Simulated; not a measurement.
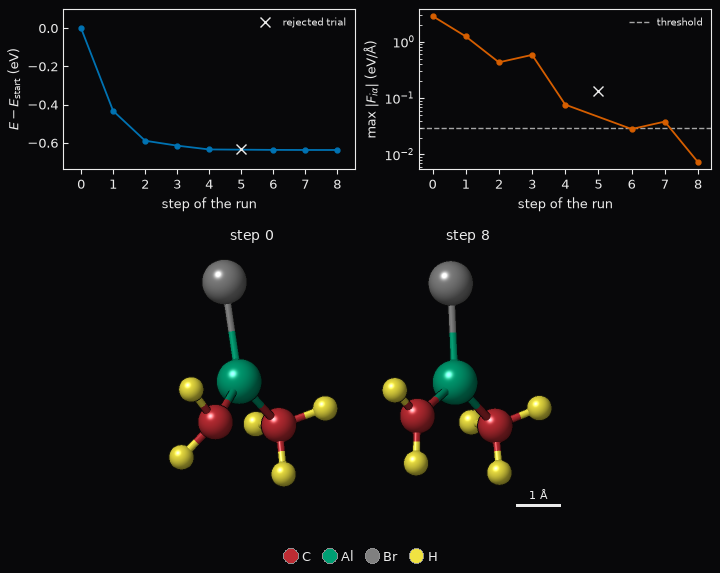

First and last geometry of a relaxation of C₂H₅AlBr (multiplicity 2) (coarse preliminary run), with the history of the run. Style: ball-and-stick. Shown from a free direction.

The start comes from a force field.

Theory: UKS PBE-D4/def2-SVP. Settings: force threshold 0.03 eV/Å; at most 200 steps.

**What do the curves and the structures tell?**

It converged. The energy falls by 0.637 eV in 7 accepted moves (8 points after the start). The largest force component goes from 2.9 to 0.0073 eV/Å. The line search rejected the trial step at point 5 of the run, counted from 0. The atom that moves furthest after the best rigid fit is an H atom (0.56 Å). Largest moves by element: H 0.56 Å, C 0.37 Å, Br 0.24 Å, Al 0.04 Å. Near-neighbour distances that change, for instance: C–H 1.167 → 1.107 Å, Al–Br 2.326 → 2.288 Å, C–H 1.077 → 1.111 Å, C–H 1.142 → 1.110 Å. Bond angles that change, for instance: Al–C–H 109.0° → 123.8°, Al–C–H 110.9° → 124.0°, H–C–H 104.4° → 112.2°.

| step | E − E(0), eV | largest force component, eV/Å | note |
| --- | --- | --- | --- |
| 0 | 0.0000 | 2.8540 |  |
| 1 | -0.4321 | 1.2430 |  |
| 2 | -0.5883 | 0.4312 |  |
| 3 | -0.6140 | 0.5843 |  |
| 4 | -0.6339 | 0.0765 |  |
| 5 | -0.6337 | 0.1330 | rejected |
| 6 | -0.6362 | 0.0283 |  |
| 7 | -0.6366 | 0.0383 |  |
| 8 | -0.6367 | 0.0073 |  |

A run of the calculation behind this (9 atoms in its input) took 11 s on 4 threads of Intel Xeon Platinum 8488C. The command was `dft run in.yaml --threads 4 --pin off --events-out ev --progress --plain --max-ram 10444MiB`. The host was shared with other jobs. The program was a development build.
